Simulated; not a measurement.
# TiC/MgO/Ag: the effect of an inserted layer, part 4 of 8

Aim: how does a layer inserted at one face change the conductance of TiC/MgO/Ag? The lower electrode is TiC rock salt(001), the upper one Ag fcc(001); the barrier is MgO rock salt(001) (non-polar). In the first transport cell, after relaxation, the nearest pair of electrode and barrier is C–Mg at 2.27 Å, along the normal, at the lower face and Ag–O at 2.64 Å, along the normal, at the upper one. Added layers are forced onto the same net, whatever their own spacing. All share a net of side 3.005 Å, which strains the lower electrode by -1.8 %, the upper one by +2.4 % and the barrier by +0.0 %, against typed lattice constants near PBE's. The first steps treat the bulk electrodes alone.

PBE DFT, plane waves, PAW files (the session's first sound run).

So far, transmission at the Fermi level (a spin, zone mean): step 5 (T(E) of the junction, inserted clean, atomic planes in the …) 7.1e-4. Also channels of the lower lead: step 5 0.389.

**6. Conductance on a fine mesh, inserted clean, atomic planes in the barrier 4**

Level of this step: PBE DFT, plane waves, PAW files; ballistic transmission by layer matching between semi-infinite leads.

The conductance needs T(E) within ten thermal energies of the Fermi level, on steps under 1.5 kT, and a finer mesh (28×28), since the current can rest on few wavevectors.

The input, input.yaml:

```yaml
crystal:
  lattice:
    - [3.005, 0.0, 0.0]
    - [0.0, 3.005, 0.0]
    - [0.0, 0.0, 63.2855774279]
  atoms:
    - { symbol: C, position: [0.5, 0.5, 0.11060972] }
    - { symbol: Ti, position: [0.0, 0.0, 0.11060972] }
    - { symbol: C, position: [0.0, 0.0, 0.1451642207] }
    - { symbol: Ti, position: [0.5, 0.5, 0.1451642207] }
    - { symbol: C, position: [0.5, 0.5, 0.1797187214] }
    - { symbol: Ti, position: [0.0, 0.0, 0.1797187214] }
    - { symbol: C, position: [0.0, 0.0, 0.2142732221] }
    - { symbol: Ti, position: [0.5, 0.5, 0.2142732221] }
    - { symbol: C, position: [0.5, 0.5, 0.2488277228] }
    - { symbol: Ti, position: [0.0, 0.0, 0.2488277228] }
    - { symbol: C, position: [0.0, 0.0, 0.2833822234] }
    - { symbol: Ti, position: [0.5, 0.5, 0.2833822234] }
    - { symbol: C, position: [0.5, 0.5, 0.3179367241] }
    - { symbol: Ti, position: [0.0, 0.0, 0.3179367241] }
    - { symbol: C, position: [0.0, 0.0, 0.3524912248] }
    - { symbol: Ti, position: [0.5, 0.5, 0.3524912248] }
    - { symbol: C, position: [0.5, 0.5, 0.3870457255] }
    - { symbol: Ti, position: [0.0, 0.0, 0.3870457255] }
    - { symbol: C, position: [0.0, 0.0, 0.4216002262] }
    - { symbol: Ti, position: [0.5, 0.5, 0.4216002262] }
    - { symbol: C, position: [0.5, 0.5, 0.4561547269] }
    - { symbol: Ti, position: [0.0, 0.0, 0.4561547269] }
    - { symbol: C, position: [0.0, 0.0, 0.4908222088] }
    - { symbol: Ti, position: [0.5, 0.5, 0.4904336818] }
    - { symbol: O, position: [0.5, 0.5, 0.5267942679] }
    - { symbol: Mg, position: [0.0, 0.0, 0.5267044361] }
    - { symbol: O, position: [0.0, 0.0, 0.5604510689] }
    - { symbol: Mg, position: [0.5, 0.5, 0.5604469604] }
    - { symbol: O, position: [0.5, 0.5, 0.5941274274] }
    - { symbol: Mg, position: [0.0, 0.0, 0.5940514247] }
    - { symbol: O, position: [0.0, 0.0, 0.6277245069] }
    - { symbol: Mg, position: [0.5, 0.5, 0.6279429151] }
    - { symbol: Ag, position: [0.0, 0.0, 0.6694312693] }
    - { symbol: Ag, position: [0.5, 0.5, 0.7003047112] }
    - { symbol: Ag, position: [0.0, 0.0, 0.7318189727] }
    - { symbol: Ag, position: [0.5, 0.5, 0.7633332341] }
    - { symbol: Ag, position: [0.0, 0.0, 0.7948474956] }
    - { symbol: Ag, position: [0.5, 0.5, 0.8263617571] }
    - { symbol: Ag, position: [0.0, 0.0, 0.8578760185] }
    - { symbol: Ag, position: [0.5, 0.5, 0.88939028] }
kpoints:
  mp_grid: { grid: [10, 10, 1] }
scf:
  occupations: { method: fermi_dirac, width: 0.1 }
  max_iter: 150
hamiltonian:
  xc: pbe
output:
  transmission:
    kmesh: [28, 28]
    e_range: [-0.26, 0.27]
    de: 0.0375
    leads: [[10, 12], [36, 37]]
```

Started as:

```
> dft run input.yaml --threads 4 --pin off --max-ram 12288MiB --backend cpu --events-out ev --progress --plain --runs-dir out
```

Numbers of over 12 decimals in the logs are rounded to 6 here.

The program printed:

```text
[...]
Crystal: 40 atoms, lattice volume = 571.470 Å³
Basis set: ecut = 420 eV, 10947 PW (Γ)
Bands: 245, of which v1, the nominal top of the filled ones, is band 204 counted from 1 (203 counted from 0)
Symmetry: 8 space group operations
[...]
k-points: 21 of 100
[...]
SCF iter   1: F=—  HF=-103725.351585 eV  |F-HF|=—  |Δ(HF+E_count)|=         —  Δρ=4.43e-3  dr2=2.10e1  ethr=1.77e-3  ⟨swp⟩=6.6  Hψ=18936  notcnv=0  defer=52
[...]
SCF iter  10: F=-103725.266338 eV  HF=-103725.266338 eV  |F-HF|=2.45e-8  |Δ(HF+E_count)|=   4.60e-9  Δρ=6.94e-7  dr2=2.56e-8  ethr=2.45e-11  ⟨swp⟩=11.7  Hψ=14406  notcnv=0
SCF 1 converged in 10 iterations: F = -103725.266338 eV  dr2 = 2.56e-8
[...]
transmission: 540 of 5400 steps passed
transmission: 1080 of 5400 steps passed
[...]
transmission: 5400 of 5400 steps passed
SCF converged after 10 iterations
Free energy (F): -103725.266338 eV
[...]
Internal energy: -103725.047238 eV  (E = F + TS)
E sigma→0 (E₀):  -103725.156788 eV
Entropy (-TS):   -0.219100 eV (-5.478 meV/atom)
Fermi energy:    10.935958 eV
[...]
--- Band table (eV; the first three rows and the last of 21) ---
  k-point 0: bands = [... 200 lower, 10.9406, 10.9545, 10.9652, 11.0314, 11.0314, 11.0549, 11.0549, 11.1873, ... 37 higher]
  k-point 1: bands = [... 200 lower, 10.7081, 10.8582, 10.9183, 10.9820, 11.1504, 11.2559, 11.2796, 11.2942, ... 37 higher]
  k-point 2: bands = [... 200 lower, 9.8988, 9.9452, 10.0343, 10.1202, 10.1473, 10.5863, 11.9858, 12.0821, ... 37 higher]
  k-point 20: bands = [... 200 lower, 10.6880, 11.0576, 11.1083, 11.1083, 11.5981, 11.5981, 12.1426, 12.1426, ... 37 higher]
--- Transmission ---
  basis      : 81 plane waves across, 45 finite elements along
  points     : 120, standing for a mesh of 28 x 28
  filling    : by the input's occupations and mesh, since the crystals that have channels conduct as metals do. If one of these is a semiconductor, that mesh has misplaced its level
[...]
filled         : 3.3 meV over the level at which it is neutral
    channels       : 3.673469e-1 a spin
    conductance    : 3.1606e14 S/m² at 300 K; may be off by some 0.0 % by where its bands' edges are placed, 10.6 % from the k-mesh, 0.3 % from the distance to neutral
    slowest decay  : 0.0495 /Å at (0.5000, 0.4286)
[...]
filled         : 33.5 meV under the level at which it is neutral
    channels       : 9.961735e-1 a spin
[...]
slowest decay  : 0.1141 /Å at (0.4286, 0.4286)
  junction   : crystal 0 to crystal 1, 18.33 to 48.61 Å
    transmission   : 6.802003e-4 a spin
    conductance    : 5.7630e11 S/m² at 300 K (5.4717e11 on every other point, 5.8827e11 on every other energy)
    error estimate : 2.1 % from the energy spacing and 0.0 % from band edges of the leads and from resonances (wavevectors taken as independent; lower de), 11.8 % from the k-mesh, 0.8 % from the steps of its leads' Hamiltonians or their offsets (lay more layers), 0.1 % from the distance to neutral
    resistance     : 1.7330e0 Ω µm² beyond half of each lead's own
```

Elapsed: 4.7 min, on 4 threads of Arm Neoverse V1, shared host; peak memory 4.1 GiB.

This step gave:

```yaml
transmission_at_the_fermi_level_a_spin_zone_mean: 6.80e-4
channels_of_the_lower_lead: 0.3673
channels_of_the_upper_lead: 0.9962
ballistic_conductance_of_the_lower_lead: 3.16e14 S/m²
ballistic_conductance_of_the_upper_lead: 8.48e14 S/m²
junction_conductance: 5.76e11 S/m²
error_estimates_by_source_in_the_log_s_order: 2.1, 0, 11.8, 0.8, 0.1 %
resistance_area_product_beyond_the_leads: 1.733 Ω um²
```

One spin. The transmission, zone mean by energy, zero at the Fermi level:

```csv
energy (eV),"transmission, zone mean"
-0.260,7.0e-4
-0.223,6.8e-4
-0.185,6.7e-4
-0.147,6.6e-4
-0.110,6.6e-4
-0.072,6.7e-4
-0.035,6.4e-4
0.003,6.8e-4
0.040,6.9e-4
0.077,6.8e-4
0.115,5.7e-4
0.152,5.6e-4
0.190,5.7e-4
0.228,5.7e-4
0.265,5.7e-4
```

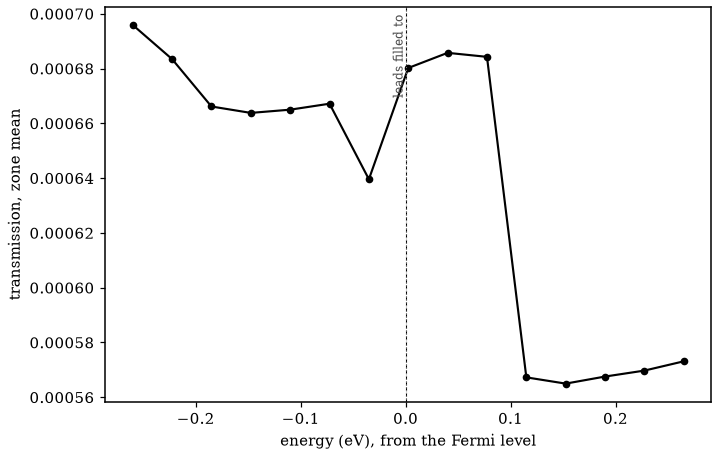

Transmission, zone mean, plotted against energy.

One spin. The open channels, zone mean by energy, zero at the Fermi level:

```csv
energy (eV),lower lead,upper lead
-0.260,0.372,0.955
-0.223,0.372,0.950
-0.185,0.332,0.950
-0.147,0.311,0.955
-0.110,0.314,0.955
-0.072,0.332,0.976
-0.035,0.362,0.976
0.003,0.367,0.996
0.040,0.393,0.996
0.077,0.393,0.986
0.115,0.388,0.996
0.152,0.406,0.996
0.190,0.411,0.981
0.228,0.416,0.981
0.265,0.441,0.991
```

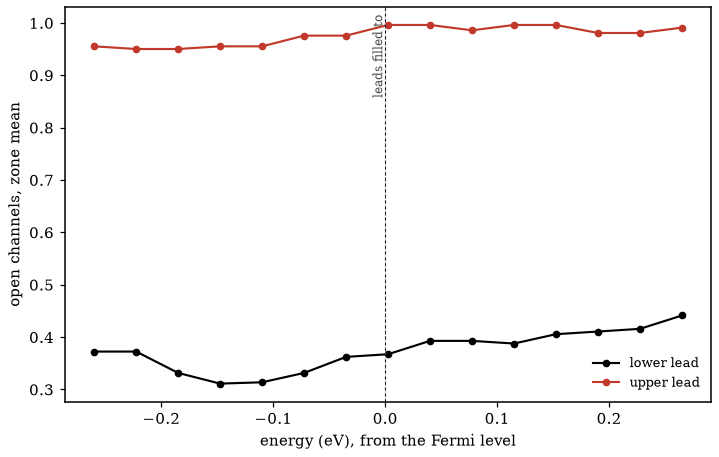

Open channels, zone mean against energy.

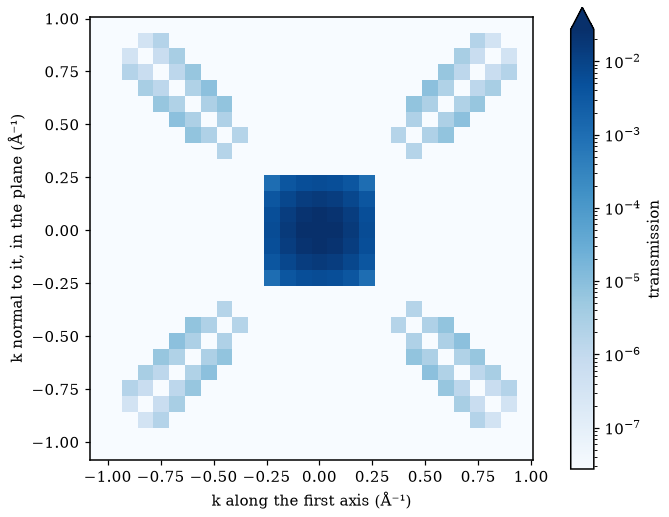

Transmission over k1 and k2. At 0.0025 eV from the Fermi level; zeros and values more than six decades under the largest are shown at that floor.

G = 5.8e11 S/m² (1/G = 1.74 Ω µm²). The largest error estimate is 12 %, from the mesh across the current. In the worse lead the potential repeats within 5.4 meV, which the program lets pass. By hand, Landauer's formula with T at one energy: G = (e²/h) ΣT / A = 3.874e-5 S × 0.00136 / 9.030 Å² = 5.8e11 S/m², with T summed over both spins. The printed value averages T over the Fermi window and is 0.99 times this.

(Continued in part 5 of 8.)

[Logs are printed without paths, hosts, clocks, repeated set-up lines and the standing remarks that a program may print on its own settings, such as how far it seeks lower states.]

[Hosts, paths, dates, database ids (printed as entryN), source tags and the programs' standing remarks are cut or masked in the printed files.]
